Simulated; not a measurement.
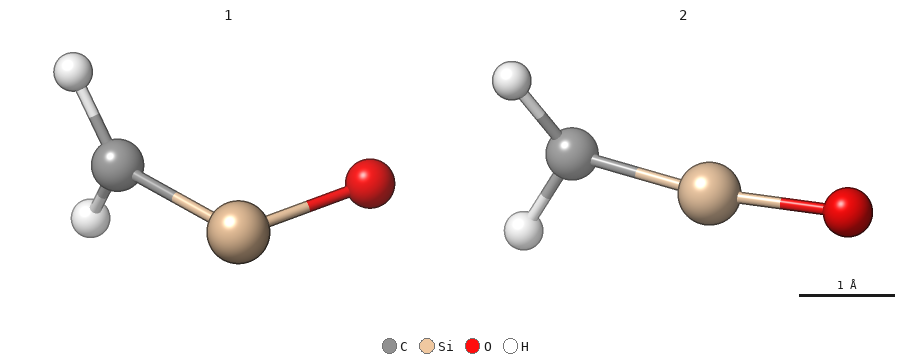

Two geometries of CH2OSi, drawn at one scale. One is the start of a relaxation, the other its converged end. Style: ball-and-stick. Shown from a free direction.

These are results of an electronic-structure code, RKS PBE-D4/def2-SVP, not measurements. (force threshold 0.03 eV/Å; at most 250 steps)

Which of the two is the end point?

Structure 2 is the relaxed one. The largest move after the best rigid fit is that of the Si atom, 0.62 Å. By element the largest moves are Si 0.62 Å, O 0.58 Å, H 0.28 Å, C 0.26 Å. Near-neighbour distances that change, for instance: C–Si 1.781 → 1.716 Å, C–H 1.060 → 1.102 Å, O–Si 1.530 → 1.545 Å, C–H 1.091 → 1.102 Å. Among the angles between lasting bonds that change: C–Si–O 111.4° → 166.7°, Si–C–H 128.3° → 116.9°, H–C–H 114.8° → 117.2°. The energy falls by 145.9 kJ/mol in 7 accepted moves (8 points after the start). The largest force component goes from 2.6 to 0.019 eV/Å. The line search rejected the trial step at point 6 of the run, counted from 0. Cost: 7.5 s on 2 threads of Arm Neoverse V1 (shared host).
